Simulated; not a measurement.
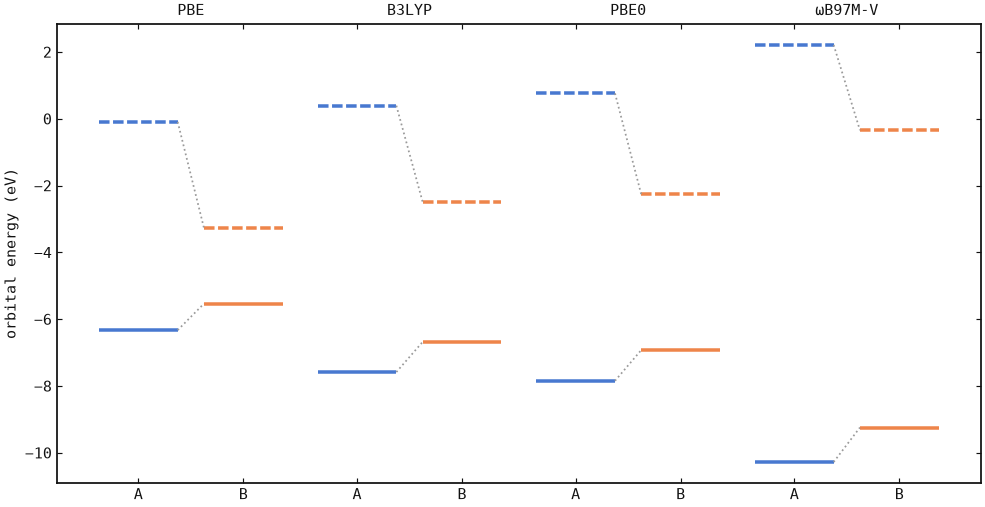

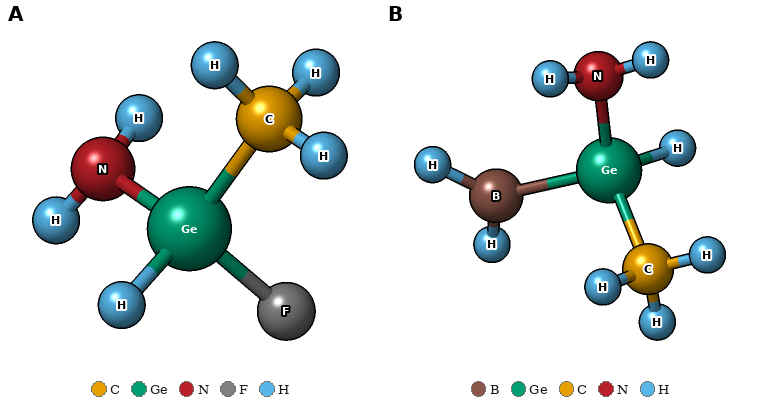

One change: A, CH₆FGeN (SMILES [CH3][Ge@@H]([NH2])[F]), becomes B, CH₈BGeN (SMILES [BH2][Ge@H]([CH3])[NH2]). F on Ge is replaced by BH₂. HOMO (solid) and LUMO (dashed) computed in def2-TZVPP at PBE0-D4/def2-TZVP geometries, both minima by their frequencies, gas phase. Empty levels above zero depend strongly on the basis.

What does the change do to HOMO and LUMO?

PBE: the HOMO rises by 0.79 eV, the LUMO falls by 3.17 eV, and the separation goes from 6.24 to 2.27 eV. B3LYP: the HOMO rises by 0.90 eV, the LUMO falls by 2.88 eV, and the separation goes from 7.98 to 4.20 eV. PBE0: the HOMO rises by 0.92 eV, the LUMO falls by 3.03 eV, and the separation goes from 8.61 to 4.66 eV. ωB97M-V: the HOMO rises by 1.03 eV, the LUMO falls by 2.55 eV, and the separation goes from 12.49 to 8.90 eV.

Do the functionals agree on the effect?

They agree on the direction for both levels; the HOMO shift lies between 0.79 and 1.03 eV and the LUMO shift between −3.17 and −2.55 eV, while the separations themselves differ by up to 6.6 eV between functionals.
